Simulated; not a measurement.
# 5-layer 2H-WSTe (2H stacking) in a perpendicular field

Aim: how the 5-layer 2H-WSTe (2H stacking) screens a field along its normal, and what the field does to its bands. A positive field points along +c.

Method: plane-wave DFT, PBE-D3(BJ), built-in PAW.

### 1. The starting structure

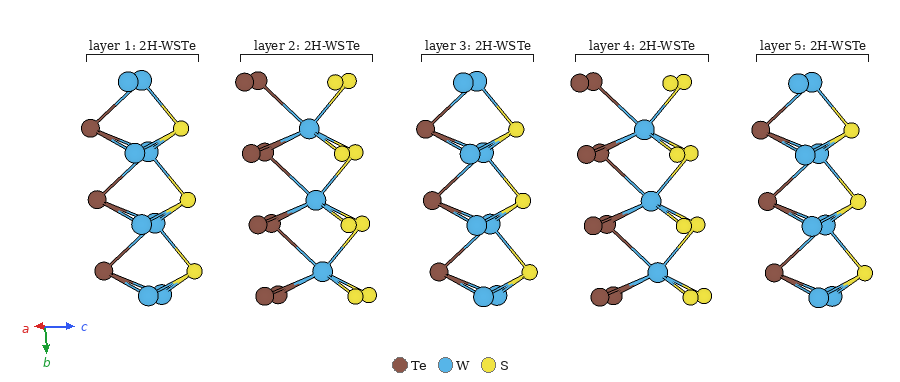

The starting structure, seen from the side, with the c axis across the page (tellurium brown, tungsten blue, sulfur yellow). 1×3×1 cells are drawn. Bonds to atoms that aren't drawn are left out. Some periodic images of atoms are drawn too.

The cell holds 15 atoms: 5 Te, 5 W and 5 S. Cell: a = 3.365 Å, b = 3.365 Å, c = 93.368 Å, α = 90.0°, β = 90.0°, γ = 120.0°. Regions: layer 1: 2H-WSTe, 3 atoms (1 Te, 1 W and 1 S); layer 2: 2H-WSTe, 3 atoms (1 Te, 1 W and 1 S); layer 3: 2H-WSTe, 3 atoms (1 Te, 1 W and 1 S); layer 4: 2H-WSTe, 3 atoms (1 Te, 1 W and 1 S); layer 5: 2H-WSTe, 3 atoms (1 Te, 1 W and 1 S). Vacuum lies along c.

### 2. Relaxing the slab

The starting cell is a guess, so the in-plane lattice and the atoms are relaxed first, with the slab cut off from its images along the normal.

File input.yaml:

```yaml
crystal:
  lattice:
    - [3.365, 0.0, 0.0]
    - [-1.6825, 2.9141754837, 0.0]
    - [0.0, 0.0, 93.368250959]
  atoms:
    - { symbol: Te, position: [0.3333333333, 0.6666666667, 0.3330896711] }
    - { symbol: W, position: [0.0, 0.0, 0.3555397942] }
    - { symbol: S, position: [0.3333333333, 0.6666666667, 0.3728639001] }
    - { symbol: Te, position: [0.0, 0.0, 0.4066012783] }
    - { symbol: W, position: [0.3333333333, 0.6666666667, 0.4290514014] }
    - { symbol: S, position: [0.0, 0.0, 0.4463755073] }
    - { symbol: Te, position: [0.3333333333, 0.6666666667, 0.4801128855] }
    - { symbol: W, position: [0.0, 0.0, 0.5025630087] }
    - { symbol: S, position: [0.3333333333, 0.6666666667, 0.5198871145] }
    - { symbol: Te, position: [0.0, 0.0, 0.5536244927] }
    - { symbol: W, position: [0.3333333333, 0.6666666667, 0.5760746159] }
    - { symbol: S, position: [0.0, 0.0, 0.5933987217] }
    - { symbol: Te, position: [0.3333333333, 0.6666666667, 0.6271360999] }
    - { symbol: W, position: [0.0, 0.0, 0.6495862231] }
    - { symbol: S, position: [0.3333333333, 0.6666666667, 0.6669103289] }
  periodic: [true, true, false]
kpoints:
  mp_grid: { grid: [12, 12, 1] }
hamiltonian:
  xc: pbe
  dispersion: d3bj
scf:
  occupations: { method: fermi_dirac, width: 0.05 }
  convergence: { dr2_threshold: 1.0e-09 }
relax:
  f_tol: 0.004
  max_steps: 90
  cell: {}
output:
  write_potential: true
  write_density: true
  volumetric_format: npy
```

The run is started by

```bash
dft run input.yaml --threads 4 --pin off --max-ram 16384MiB --backend cpu --events-out ev --progress --plain --runs-dir out
```

Numbers of over 12 decimals in the logs are rounded to 6 here.

Output:

```text
Warning: relax.cell: scf.convergence.dr2_threshold = 1e-9 eV is looser than the 8.85047188018e-11 eV advised for a relaxation that steers and ends on the stress (1e-10 eV for each atom of the cell: 15, times the square of relax.cell.stress_2d_tol = 0.05 N/m over 41.2 Å (the atoms' height at the walk's start and 5 Å past either face), 1.215e-2 GPa, over a crystal's default 0.05). What an SCF threshold leaves in a stress goes as its square root, and in the free energy as the threshold itself, and one threshold admits the most on a small cell: [figures from the program's tests cut] Set scf.convergence.dr2_threshold to 8.85047188018e-11 eV or tighter. [rest of the remark cut]
Engine: dft, aarch64-unknown-linux-gnu
Pseudopotentials: kind: paw
Pseudopotential: Te, paw, valence charge 16, recommended cutoff 420 eV (normal), Te.paw
Pseudopotential: W, paw, valence charge 14, recommended cutoff 420 eV (normal), W.paw
Pseudopotential: S, paw, valence charge 6, recommended cutoff 420 eV (normal), S.paw
Functional definition: PBE
  parameter kappa = 0.804
  parameter beta = 0.066725
  exchange = pbe_x(kappa = kappa, mu = beta*pi^2/3)
  correlation = pbe_c(beta = beta)
Crystal: 15 atoms, lattice volume = 915.588 Å³
Basis set: ecut = 420 eV, 18013 PW (Γ), exchange–correlation on 48×48×1250 points (8 copies of the dense FFT grid, shifted against one another)
Bands: 108, of which v1, the nominal top of the filled ones, is band 90 counted from 1 (89 counted from 0)
Symmetry: 6 space group operations
Space group: P3m1 (ITA 156), of the structure as read, at distance tolerance 9.7e-5 Å
k-points: 19 of 144 (time reversal used)
Non-local potential: Te, projectors of the file, l = 0: 2, l = 1: 2, l = 2: 2, l = 3: 2
Non-local potential: W, projectors of the file, l = 0: 3, l = 1: 2, l = 2: 2, l = 3: 1
Non-local potential: S, projectors of the file, l = 0: 2, l = 1: 2, l = 2: 2
PAW form: soft (Blöchl's): semilocal exchange-correlation on the pseudo side does not see the compensation charge
PAW one-centre angular grid: Te, 590 points (default); XC on 64 Gauss nodes
PAW one-centre angular grid: W, 590 points (default); XC on 64 Gauss nodes
PAW one-centre angular grid: S, 110 points (default); XC on 64 Gauss nodes
Initial density: superposition of atomic densities (neutral atoms: chi_scale 0, normalization atom), corrected by the library's trained network
Initial wavefunctions: pseudopotential atomic-orbital guess
Functional: x = pbe(κ = 0.804, μ = 0.219515), c = pbe(β = 0.066725)
SCF iter   1: F=—  HF=-91344.947593 eV  |F-HF|=—  |Δ(HF+E_count)|=         —  Δρ=7.11e-3  dr2=1.19e2  ethr=1.77e-3  ⟨swp⟩=11.3  Hψ=12004  notcnv=0  defer=17
preconditioner: auto → LDOS  [metal: Δε(μ)=0.019 eV  Ē_g=7.177 eV  σ=0.050 eV  W_gap=0.10  n_scr=60 (ndim 8)  ℏωp=11.6 eV  f_vac=0.627  D(μ)=8.57/eV (n_scr^D=38)  β→1.0]
SCF iter   2: F=—  HF=-91344.853966 eV  |F-HF|=—  |Δ(HF+E_count)|=   9.36e-2  Δρ=4.19e-3  dr2=9.39e0  ethr=1.77e-3  ⟨swp⟩=3.2  Hψ=2959  notcnv=0  defer=102
SCF iter   3: F=—  HF=-91344.857878 eV  |F-HF|=—  |Δ(HF+E_count)|=   3.91e-3  Δρ=4.60e-3  dr2=9.45e0  ethr=1.77e-3  ⟨swp⟩=4.3  Hψ=3895  notcnv=0  defer=101
SCF iter   4: F=—  HF=-91344.748376 eV  |F-HF|=—  |Δ(HF+E_count)|=   1.10e-1  Δρ=2.38e-3  dr2=4.46e0  ethr=1.77e-3  ⟨swp⟩=3.3  Hψ=3270  notcnv=0  defer=68
SCF iter   5: F=—  HF=-91344.709051 eV  |F-HF|=—  |Δ(HF+E_count)|=   3.93e-2  Δρ=1.78e-3  dr2=3.00e0  ethr=1.77e-3  ⟨swp⟩=2.7  Hψ=2778  notcnv=0  defer=65
SCF iter   6: F=—  HF=-91344.676818 eV  |F-HF|=—  |Δ(HF+E_count)|=   3.22e-2  Δρ=1.51e-3  dr2=2.41e0  ethr=1.67e-3  ⟨swp⟩=1.3  Hψ=2288  notcnv=0  defer=76
SCF iter   7: F=—  HF=-91344.657095 eV  |F-HF|=—  |Δ(HF+E_count)|=   1.97e-2  Δρ=1.25e-3  dr2=2.23e0  ethr=1.34e-3  ⟨swp⟩=1.3  Hψ=2188  notcnv=0  defer=90
SCF iter   8: F=—  HF=-91344.624481 eV  |F-HF|=—  |Δ(HF+E_count)|=   3.26e-2  Δρ=1.07e-3  dr2=1.98e0  ethr=1.24e-3  ⟨swp⟩=1.6  Hψ=2586  notcnv=0  defer=103
SCF iter   9: F=—  HF=-91344.595266 eV  |F-HF|=—  |Δ(HF+E_count)|=   2.92e-2  Δρ=1.09e-3  dr2=1.72e0  ethr=1.10e-3  ⟨swp⟩=1.5  Hψ=2479  notcnv=0  defer=99
SCF iter  10: F=—  HF=-91344.547076 eV  |F-HF|=—  |Δ(HF+E_count)|=   4.82e-2  Δρ=8.51e-4  dr2=6.17e-1  ethr=9.55e-4  ⟨swp⟩=1.9  Hψ=2583  notcnv=0  defer=100
SCF iter  11: F=—  HF=-91345.023532 eV  |F-HF|=—  |Δ(HF+E_count)|=   4.76e-1  Δρ=1.17e-2  dr2=3.98e2  ethr=3.43e-4  ⟨swp⟩=4.0  Hψ=3597  notcnv=0  defer=108  recentre
SCF iter  12: F=—  HF=-91344.607602 eV  |F-HF|=—  |Δ(HF+E_count)|=   4.16e-1  Δρ=8.20e-4  dr2=1.75e0  ethr=3.43e-4  ⟨swp⟩=3.3  Hψ=3206  notcnv=0  defer=97
SCF iter  13: F=—  HF=-91344.644538 eV  |F-HF|=—  |Δ(HF+E_count)|=   3.69e-2  Δρ=8.75e-4  dr2=1.98e0  ethr=3.43e-4  ⟨swp⟩=1.1  Hψ=2377  notcnv=0  defer=93
SCF iter  14: F=—  HF=-91344.633123 eV  |F-HF|=—  |Δ(HF+E_count)|=   1.14e-2  Δρ=8.24e-4  dr2=1.93e0  ethr=3.43e-4  ⟨swp⟩=1.1  Hψ=1939  notcnv=0  defer=93
SCF iter  15: F=—  HF=-91344.611363 eV  |F-HF|=—  |Δ(HF+E_count)|=   2.18e-2  Δρ=7.83e-4  dr2=1.82e0  ethr=3.43e-4  ⟨swp⟩=1.4  Hψ=2353  notcnv=0  defer=95
SCF iter  16: F=—  HF=-91344.603538 eV  |F-HF|=—  |Δ(HF+E_count)|=   7.83e-3  Δρ=7.74e-4  dr2=1.73e0  ethr=3.43e-4  ⟨swp⟩=1.3  Hψ=2399  notcnv=0  defer=95
SCF iter  17: F=—  HF=-91344.592977 eV  |F-HF|=—  |Δ(HF+E_count)|=   1.06e-2  Δρ=7.55e-4  dr2=1.64e0  ethr=3.43e-4  ⟨swp⟩=1.1  Hψ=2121  notcnv=0  defer=94
SCF iter  18: F=—  HF=-91344.573853 eV  |F-HF|=—  |Δ(HF+E_count)|=   1.91e-2  Δρ=7.28e-4  dr2=1.49e0  ethr=3.43e-4  ⟨swp⟩=1.3  Hψ=2060  notcnv=0  defer=96
SCF iter  19: F=—  HF=-91344.566246 eV  |F-HF|=—  |Δ(HF+E_count)|=   7.61e-3  Δρ=6.96e-4  dr2=1.29e0  ethr=3.43e-4  ⟨swp⟩=1.0  Hψ=2348  notcnv=0  defer=85
SCF iter  20: F=—  HF=-91344.549367 eV  |F-HF|=—  |Δ(HF+E_count)|=   1.69e-2  Δρ=9.59e-4  dr2=9.99e-1  ethr=3.43e-4  ⟨swp⟩=2.3  Hψ=2724  notcnv=0  defer=92
SCF iter  21: F=—  HF=-91344.544629 eV  |F-HF|=—  |Δ(HF+E_count)|=   4.74e-3  Δρ=4.87e-4  dr2=4.85e-1  ethr=3.43e-4  ⟨swp⟩=1.3  Hψ=2226  notcnv=0  defer=86
SCF iter  22: F=—  HF=-91344.543015 eV  |F-HF|=—  |Δ(HF+E_count)|=   1.61e-3  Δρ=3.68e-4  dr2=2.38e-1  ethr=2.70e-4  ⟨swp⟩=1.2  Hψ=1961  notcnv=0  defer=88
SCF iter  23: F=—  HF=-91344.570971 eV  |F-HF|=—  |Δ(HF+E_count)|=   2.80e-2  Δρ=6.97e-4  dr2=1.33e0  ethr=1.32e-4  ⟨swp⟩=2.0  Hψ=2143  notcnv=0  defer=91  recentre
SCF iter  24: F=—  HF=-91344.542560 eV  |F-HF|=—  |Δ(HF+E_count)|=   2.84e-2  Δρ=2.64e-4  dr2=1.63e-1  ethr=1.32e-4  ⟨swp⟩=1.3  Hψ=2506  notcnv=0  defer=88
[...]
relax step  12: F+E_penalty+E_count = -91346.60209432 eV  Δ(F+E_penalty+E_count) = +1.142e-5 eV  max|allowed force component| = 2.701e-3 eV/Å  Δτ_max = 0.0082 Å  P = -0.016 N/m  Ω = 892.708 Å³  energy of the carried Pulay correction = +1.496e-3 eV  fix = [c, alpha, beta]  reactions: c -0.000 N/m  (11 SCF iters, accepted)
relax step  13: F+E_penalty+E_count = -91346.60210919 eV  Δ(F+E_penalty+E_count) = -1.487e-5 eV  max|allowed force component| = 1.840e-3 eV/Å  Δτ_max = 0.0059 Å  P = +0.007 N/m  Ω = 892.636 Å³  energy of the carried Pulay correction = +1.500e-3 eV  fix = [c, alpha, beta]  reactions: c +0.000 N/m  (11 SCF iters, accepted)
Initial wavefunctions: pseudopotential atomic-orbital guess (no wavefunctions were taken with the density)
iter 1 solved again at ethr=3.22e-7 eV; its pass at ethr=3.10e-3 eV (dr2=5.79e-4 eV) is discarded
SCF iter   1: F=—  HF=-91346.601159 eV  |F-HF|=—  |Δ(HF+E_count)|=         —  Δρ=2.38e-5  dr2=7.18e-7  ethr=3.22e-7  ⟨swp⟩=6.7  Hψ=21803  notcnv=0
preconditioner: auto → LDOS  [insulator: Δε(μ)=0.162 eV  Ē_g=7.839 eV  σ=0.050 eV  W_gap=0.56  n_scr=62 (ndim 8)  ℏωp=11.8 eV  f_vac=0.649  D(μ)=1.67/eV (n_scr^D=16)  ε∞_Penn≈3.3  β→1.0]
SCF iter   2: F=—  HF=-91346.600481 eV  |F-HF|=—  |Δ(HF+E_count)|=   6.79e-4  Δρ=3.91e-6  dr2=1.85e-7  ethr=3.99e-10  ⟨swp⟩=5.3  Hψ=6961  notcnv=0
SCF iter   3: F=—  HF=-91346.600481 eV  |F-HF|=—  |Δ(HF+E_count)|=   3.19e-9  Δρ=2.76e-6  dr2=6.57e-7  ethr=1.03e-10  ⟨swp⟩=3.6  Hψ=4589  notcnv=0  recentre
SCF iter   4: F=—  HF=-91346.600481 eV  |F-HF|=—  |Δ(HF+E_count)|=   3.14e-8  Δρ=2.02e-6  dr2=3.62e-7  ethr=1.03e-10  ⟨swp⟩=4.0  Hψ=4527  notcnv=0
SCF iter   5: F=—  HF=-91346.600481 eV  |F-HF|=—  |Δ(HF+E_count)|=   2.85e-8  Δρ=9.11e-7  dr2=6.25e-8  ethr=1.03e-10  ⟨swp⟩=2.6  Hψ=2844  notcnv=0
SCF iter   6: F=—  HF=-91346.600481 eV  |F-HF|=—  |Δ(HF+E_count)|=   2.97e-9  Δρ=4.07e-7  dr2=2.52e-9  ethr=3.47e-11  ⟨swp⟩=2.9  Hψ=2764  notcnv=0
SCF iter   7: F=—  HF=-91346.600481 eV  |F-HF|=—  |Δ(HF+E_count)|=  5.82e-10  Δρ=1.84e-7  dr2=1.11e-9  ethr=1.00e-12  ⟨swp⟩=18.3  Hψ=18981  notcnv=0
SCF iter   8: F=-91346.600481 eV  HF=-91346.600481 eV  |F-HF|=2.79e-9  |Δ(HF+E_count)|=   1.31e-9  Δρ=1.03e-7  dr2=1.21e-10  ethr=1.00e-12  ⟨swp⟩=10.4  Hψ=13049  notcnv=0
SCF 14 converged in 8 iterations: F = -91346.600481 eV  dr2 = 1.21e-10
relax step  14: F+E_penalty+E_count = -91346.60048069 eV  Δ(F+E_penalty+E_count) = +1.628e-3 eV  max|allowed force component| = 1.840e-3 eV/Å  Δτ_max = 0.0000 Å  P = +0.017 N/m  Ω = 892.636 Å³  fix = [c, alpha, beta]  reactions: c +0.000 N/m  stress off target by 1.65e-2 N/m on what of the cell is left free  SCF on the basis re-selected at this cell (its energy is not comparable with the rows above)  (8 SCF iters)
basis re-selected at this cell: Δ(F+E_penalty+E_count) = +1.628e-3 eV, ΔP = +0.009 N/m vs the last step (what re-selecting the basis moved, of the pressure what is left beyond the Pulay correction that the steps carried, after the strain that the cell walked since its last selection, with what the two solves' SCF thresholds leave and, on support functions, any second-order correction that the steps lacked; it is no m [...]
WARN: The output density's exchange-correlation potential varies sharply where the density is thin. Do not read a vacuum level from v_tot or v_xc, or from such a field of the output density. On a cell that repeats whose density bears no net charge and no dipole along the vacuum's axis use v_es (v_loc + v_h of the components); under efield.dipole_correction with no amplitude use v_es + v_field, which holds any externa [...]
SCF converged after 8 iterations
Free energy (F): -91346.600481 eV
Harris-Foulkes:  -91346.600481 eV  (|F-HF|=2.79e-9)
Internal energy: -91346.586807 eV  (E = F + TS)
E sigma→0 (E₀):  -91346.593644 eV
Entropy (-TS):   -0.013674 eV (-0.912 meV/atom)
Fermi energy:    -4.399961 eV
--- Per-component energies (eV) ---
  E_band       = -5094.614121
  E_kinetic    = 3703.932158
  E_local      = -3910832.356392  (includes V_loc(G=0)·N_el)
  E_nonlocal   = -1402.862908
  E_hartree    = 1954075.550356
  E_xc         = -2447.771130
  E_vxc        = -2160.508070  (∫ρ·V_xc dr)
  E_paw        = -69128.510368  (= ΣΔE_a)
  E_vpaw       = -2553.919121  (= ΣTr[D̂ρ^β])
  E_aug_tail   = -0.001191  (compensation charges beyond the density's cutoff)
  E_ewald      = 1934692.460535
  E_disp       = -7.027868  (pairwise vdW)
  E_smearing   = -0.013674  (= −TS)
  E_closure    = -0.000000  (closes the sum)
  Σ components = -91346.600481   (vs F -91346.600481, Δ=0.00e0)
--- Forces (eV/Å), atoms counted from 1 ---
  atom   1  Te    -0.00000000     0.00000000    -0.00016602
  atom   2  W      0.00000000    -0.00000000     0.00016153
  atom   3  S      0.00000000     0.00000000     0.00048520
  atom   4  Te     0.00000000    -0.00000000    -0.00086898
  atom   5  W     -0.00000000     0.00000000    -0.00041952
  atom   6  S     -0.00000000    -0.00000000     0.00057160
  atom   7  Te    -0.00000000     0.00000000    -0.00166586
  atom   8  W      0.00000000    -0.00000000     0.00183999
  atom   9  S      0.00000000     0.00000000    -0.00011601
  atom  10  Te     0.00000000    -0.00000000    -0.00108255
  atom  11  W     -0.00000000     0.00000000     0.00076770
  atom  12  S      0.00000000    -0.00000000     0.00071365
  atom  13  Te    -0.00000000     0.00000000     0.00045276
  atom  14  W      0.00000000    -0.00000000    -0.00054257
  atom  15  S      0.00000000    -0.00000000    -0.00012524
  max |Σ_I F_I| component: 5.69e-6 eV/Å
--- 2D stress c σ (N/m, compression-positive) ---
        0.016507       0.000000       0.000000
        0.000000       0.016507      -0.000000
        0.000000      -0.000000       0.000000
  P = ½ c Tr σ = 0.0165 N/m
--- Band table (eV; the first three rows and the last of 19) ---
  k-point 0: bands = [... 86 lower, -4.9571, -4.7207, -4.5361, -4.2490, -2.9691, -2.9691, -2.6126, -2.6126, ... 14 higher]
  k-point 1: bands = [... 86 lower, -5.0694, -4.8289, -4.6144, -4.3741, -3.0190, -2.9036, -2.6559, -2.5467, ... 14 higher]
  k-point 2: bands = [... 86 lower, -5.4516, -5.2732, -5.0203, -4.6692, -3.5502, -3.0990, -2.9831, -2.8343, ... 14 higher]
  k-point 18: bands = [... 86 lower, -5.5720, -5.3280, -5.0926, -4.6662, -4.2202, -3.8528, -3.6144, -3.4508, ... 14 higher]
  the weakly bound empty levels are not read free of the cell's end (no_gap_told)
--- Relaxed structure (13 steps of the walk, 12 accepted, 1 SCFs on fresh bases) ---
  F+E_penalty+E_count = -91346.60048069 eV   max|allowed force component| = 1.840e-3 eV/Å   (the final SCF, on the basis selected at the relaxed cell)
  cell:  # Å, volume = 892.6363 Å³
    - [3.322556, 0.0, 0]
    - [-1.661278, 2.877418, 0]
    - [0, 0, 93.368250959]
  atoms:
    - { symbol: Te, position: [0.333333, 0.666667, 0.343818] }
    - { symbol: W, position: [0, -2.0395208157718874e-17, 0.364466] }
    - { symbol: S, position: [0.333333, 0.666667, 0.380382] }
    - { symbol: Te, position: [0, -2.0395208157718853e-17, 0.412898] }
    - { symbol: W, position: [0.333333, 0.666667, 0.433520] }
    - { symbol: S, position: [0, -2.039520815771885e-17, 0.449421] }
    - { symbol: Te, position: [0.333333, 0.666667, 0.481836] }
    - { symbol: W, position: [0, -2.0395208157718862e-17, 0.502453] }
    - { symbol: S, position: [0.333333, 0.666667, 0.518352] }
    - { symbol: Te, position: [0, -2.0395208157718853e-17, 0.550765] }
    - { symbol: W, position: [0.333333, 0.666667, 0.571393] }
    - { symbol: S, position: [0, -2.039520815771884e-17, 0.587264] }
    - { symbol: Te, position: [0.333333, 0.666667, 0.619702] }
    - { symbol: W, position: [0, -2.0395208157718896e-17, 0.640348] }
    - { symbol: S, position: [0.333333, 0.666667, 0.656196] }
```

Run time: 26 min. Hardware: 4 threads of Arm Neoverse V1, shared host; peak memory 3.1 GiB.

Step by step:

| step | energy less that of the first step (eV) | largest force component (eV/Å) | volume (Å³) |
| --- | --- | --- | --- |
| 1 | 0.0000 | 2.1390 | 915.59 |
| 2 | -1.7502 | 1.0009 | 889.33 |
| 3 | -1.9313 | 0.1853 | 891.02 |
| 4 | -1.9808 | 0.0775 | 890.29 |
| 5 | -2.0267 | 0.0861 | 890.88 |
| 6 | -2.0510 | 0.0621 | 890.73 |
| 7 | -2.0579 | 0.0435 | 894.26 |
| 8 | -2.0608 | 0.0136 | 892.86 |
| 9 | -2.0562 | 0.0466 | 891.78 |
| 10 | -2.0611 | 0.0062 | 892.61 |
| 11 | -2.0611 | 0.0062 | 892.61 |
| 12 | -2.0610 | 0.0027 | 892.71 |
| 13 | -2.0611 | 0.0018 | 892.64 |
| 14* | -2.0594 | 0.0018 | 892.64 |

Relaxation steps marked * repeat the geometry before them on a plane-wave basis chosen anew for their cell, so energy and pressure can jump there. Relaxation step 9 was tried and not accepted.

Forces are held to the 6 operations that the run works with; a distortion that breaks them can't arise in this run.

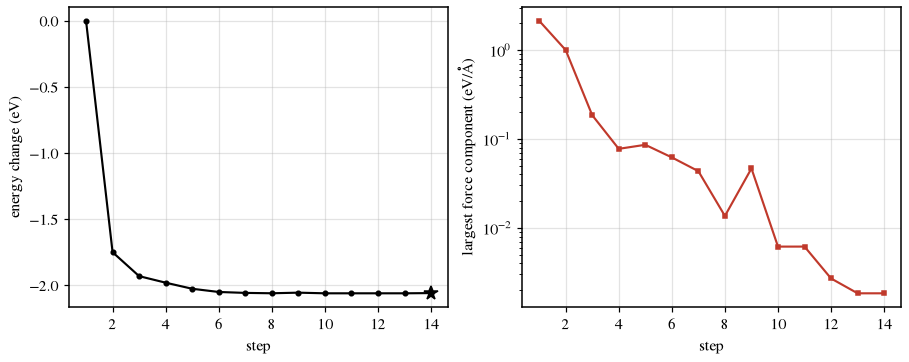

Energy and largest force along the relaxation. Stars mark steps on a basis chosen anew.

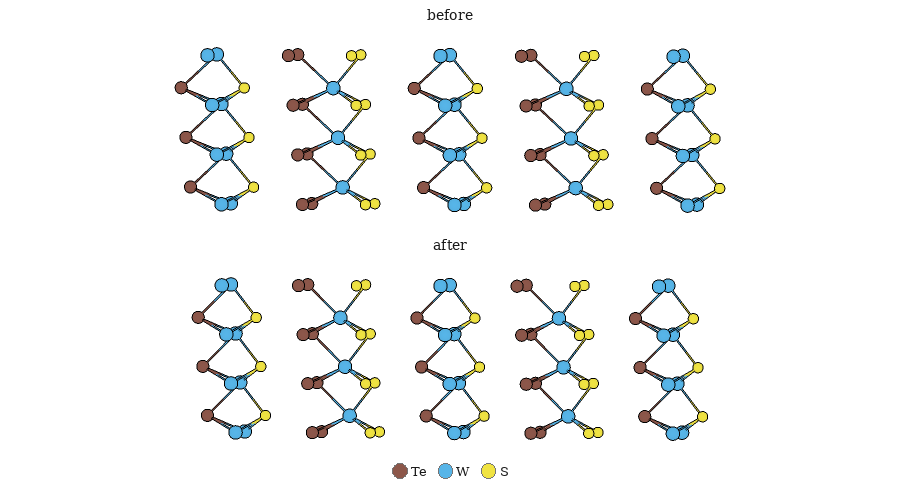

The structure before and after the relaxation, drawn at the same scale. Bonds to atoms that aren't drawn are left out.

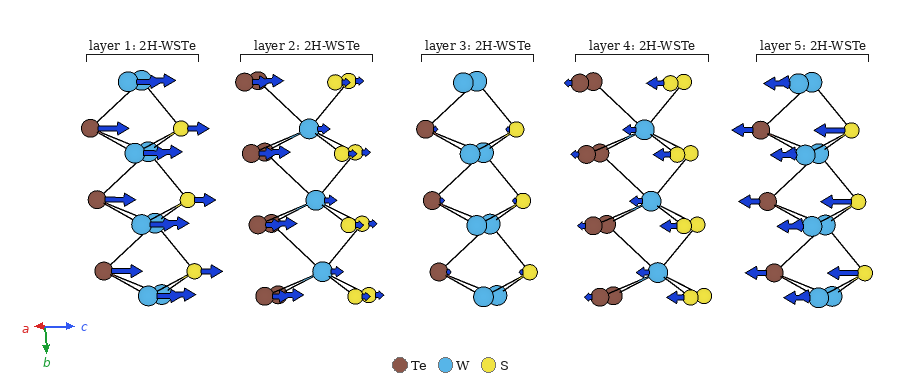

Displacements in the relaxation, exaggerated, measured against the changing cell; the longest in the cell stands for 1.00 Å. Bonds to atoms that aren't drawn are left out. 1×3×1 cells are drawn. Some periodic images of atoms are drawn too.

| cell as run | before | after | change |
| --- | --- | --- | --- |
| a (Å) | 3.365 | 3.323 | -1.3 % |
| b (Å) | 3.365 | 3.323 | -1.3 % |

The atoms that moved most (Å, along periodic axes as changes of fractional coordinates times the final cell, across vacuum about the mean position):

| atom | dx | dy | dz | length |
| --- | --- | --- | --- | --- |
| Te1 | 0.000 | 0.000 | 1.002 | 1.002 |
| S15 | 0.000 | 0.000 | -1.000 | 1.000 |
| W14 | 0.000 | 0.000 | -0.863 | 0.863 |
| W2 | 0.000 | 0.000 | 0.833 | 0.833 |
| S3 | 0.000 | 0.000 | 0.702 | 0.702 |
| Te13 | 0.000 | 0.000 | -0.694 | 0.694 |
| Te4 | 0.000 | 0.000 | 0.588 | 0.588 |
| S12 | 0.000 | 0.000 | -0.573 | 0.573 |

This step gave:

```
energy at zero smearing : -91346.5936 eV
```

The lattice constant a goes from 3.365 to 3.323 Å.

(Continued in part 2 of 3.)

[Logs are printed without paths, hosts, clocks, repeated set-up lines and the standing remarks that a program may print on its own settings, such as how far it seeks lower states.]

[Hosts, paths, dates, database ids (printed as entryN), source tags and the programs' standing remarks are cut or masked in the printed files.]

[Maps of the electrostatic potential energy from the program leave out the sawtooth potential of an applied field or a dipole correction, so their vacuum need not be flat; planar profiles and work functions include it.]
